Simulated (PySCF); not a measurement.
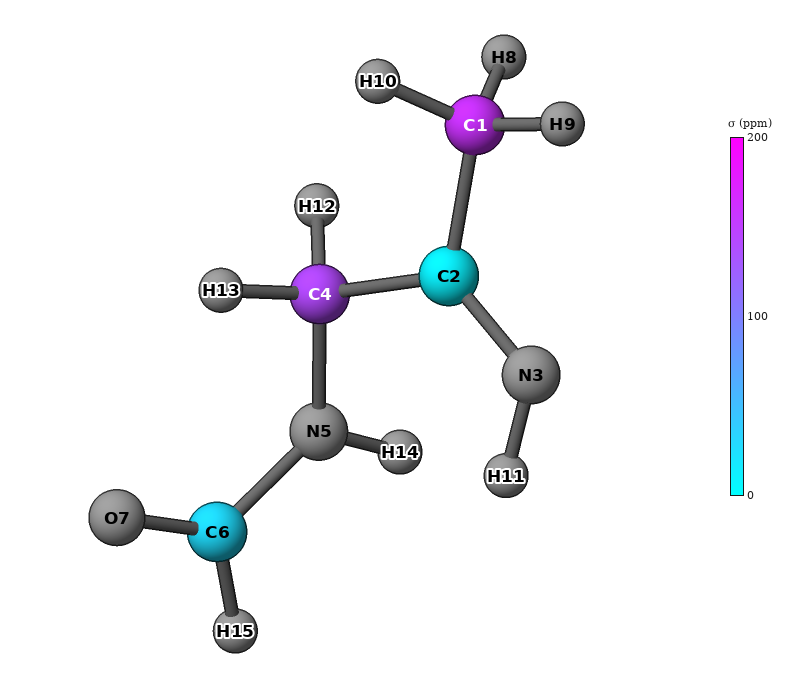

Atoms are coloured by their isotropic NMR shieldings (C only, the others grey). Computed geometry: GFN2-xTB optimisation. No frequency run is at hand to confirm it as a minimum. Level of theory: GIAO PBE0/pcSseg-1 NMR shielding, non-relativistic, gas phase (PySCF 2.14.0).

List the isotropic NMR shieldings of the C atoms.

| atom | σ (ppm) |
| --- | --- |
| C1 | 159.8 |
| C2 | 9.7 |
| C4 | 142.2 |
| C6 | 26.1 |

The PBE0/pcSseg-1 NMR shielding run behind this (15 atoms in its input) took 12 s (wall time) on one thread of AMD EPYC 9R45, with a peak memory of 0.72 GiB. The host was shared, so the time is rough.
